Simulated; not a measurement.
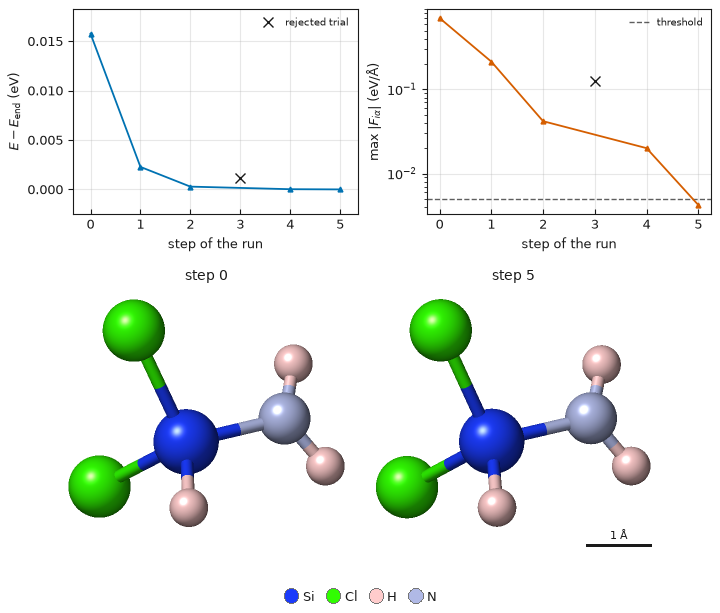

First and last geometry of a relaxation of SiNH3Cl2, with the history of the run. The picture is a ball-and-stick view, seen at a tilt.

It is one of the separated products of a reaction.

Computed with RKS PBE0-D4/def2-TZVP.

Input
```yaml
crystal:
  periodic: [false, false, false]
  atoms:
    - {symbol: Si, position_ang: [-0.332069, 1.793906, 0.767692]}
    - {symbol: Cl, position_ang: [-2.121450, 0.809262, 0.558942]}
    - {symbol: Cl, position_ang: [0.481063, 1.104243, 2.536708]}
    - {symbol: H, position_ang: [-0.572613, 3.232702, 0.975383]}
    - {symbol: N, position_ang: [0.577635, 1.502435, -0.613152]}
    - {symbol: H, position_ang: [1.414977, 2.033933, -0.789128]}
    - {symbol: H, position_ang: [0.606920, 0.555988, -1.002864]}
basis:
  gaussian: {orbitals: def2-TZVP}
hamiltonian: {xc: pbe0, dispersion: d4}
relax: {f_tol: 0.005, max_steps: 200}
```

Command:
```bash
dft run in.yaml --threads 8 --pin off --events-out ev --progress --plain --max-ram 19148MiB
```

Q: Read the history and describe the run.

A: It converged. After 4 accepted moves (5 points after the start) the energy has fallen by 0.016 eV. Largest force component: 0.7 eV/Å at the start, 0.0042 eV/Å at the end. The line search rejected the trial step at point 3 of the run. H7 moves most after the best rigid fit: 0.027 Å. By element the largest moves are H 0.027 Å, Si 0.023 Å, Cl 0.013 Å, N 0.009 Å. Near-neighbour distances that change, for instance: N5–H7 1.024 → 1.007 Å, Si1–N5 1.679 → 1.692 Å, Si1–Cl2 2.053 → 2.041 Å, Si1–Cl3 2.065 → 2.056 Å.

Cost: the PBE0-D4/def2-TZVP relaxation behind this (7 atoms in its input) took 17 s of wall time on 8 threads of Intel Xeon at 2.5 GHz. The host was shared, and the program was a development build.
